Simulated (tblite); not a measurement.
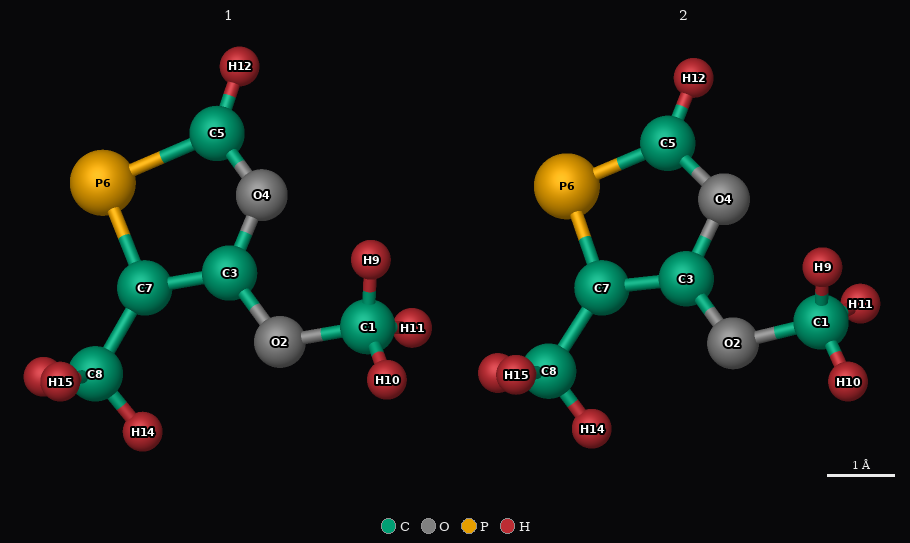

Two geometries of C₅H₇O₂P, drawn at one scale. One is the start of a relaxation, the other its converged end. Style: ball-and-stick. Shown at a tilt.

The calculation used GFN2-xTB geometry optimisation, gas phase (tblite 0.8.0). 

Question: Which one is relaxed?

Answer: Structure 2 is the relaxed one. The atom that moves furthest after the best rigid fit is an H atom (0.38 Å). By element the largest moves are H 0.38 Å, C 0.17 Å, P 0.15 Å, O 0.14 Å. Some distances before and after: C–P 1.927 → 1.703 Å, C–O 1.261 → 1.351 Å, C–P 1.851 → 1.775 Å, C–O 1.411 → 1.346 Å. Bond angles that change, for instance: C–O–C 122.1° → 110.5°, O–C–H 126.2° → 114.8°, O–C–P 106.7° → 115.7°. Groups turn about C–O by about 20°. Over 74 geometry steps the energy falls by 27.0 kcal/mol.

Cost: the GFN2-xTB geometry optimisation behind this (15 atoms in its input) took 0.46 s of wall time on one thread of Arm Neoverse V1, with a peak memory of 0.18 GiB. The host was shared, so the time is rough.
